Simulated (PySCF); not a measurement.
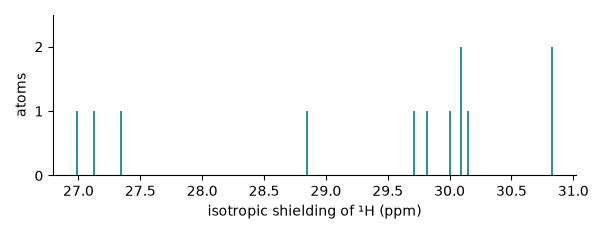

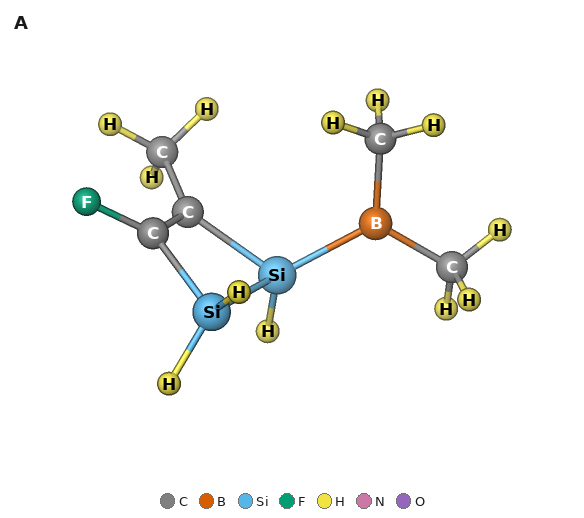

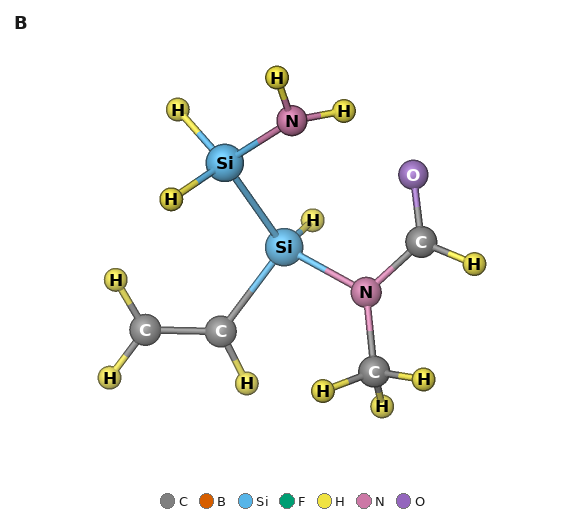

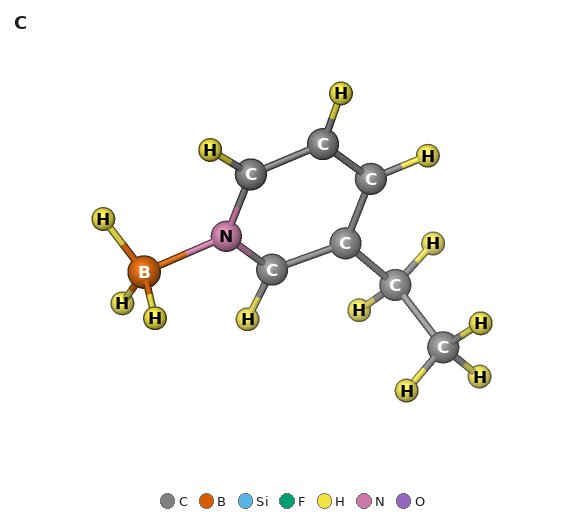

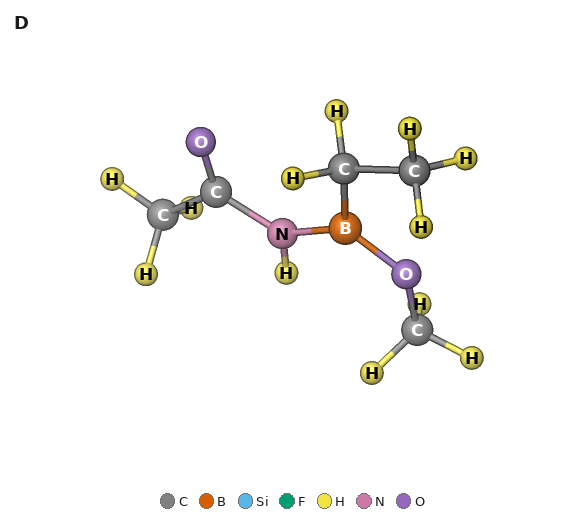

The sticks are computed shieldings of one of the molecules, for one fixed geometry (GFN2-xTB) with near-equal lines merged to their mean. Low shielding means a high chemical shift. Method: GIAO PBE0/pcSseg-1 NMR shielding, non-relativistic, gas phase (PySCF 2.14.0).

### Match the spectrum to a structure.

A, `CB(C)[Si@H]1[SiH2]C(F)=C1C`. Its 12 H atoms give lines at 26.99, 27.13, 27.34, 28.85, 29.72, 29.82, 30.01, 30.10 (2 atoms), 30.15, 30.83 (2 atoms) ppm.

The geometry is semi-empirical. Around B, Si such bond lengths and angles can be off by a tenth of an ångström or more and by several degrees, and values that hang on the shape move with them.

Run times: 4 timed runs behind this (PBE0/pcSseg-1 NMR shielding; inputs of 21 atoms) needed 74 to 92 s of wall time each, on one thread of Arm Neoverse N1. The hosts were shared, so the times are rough.
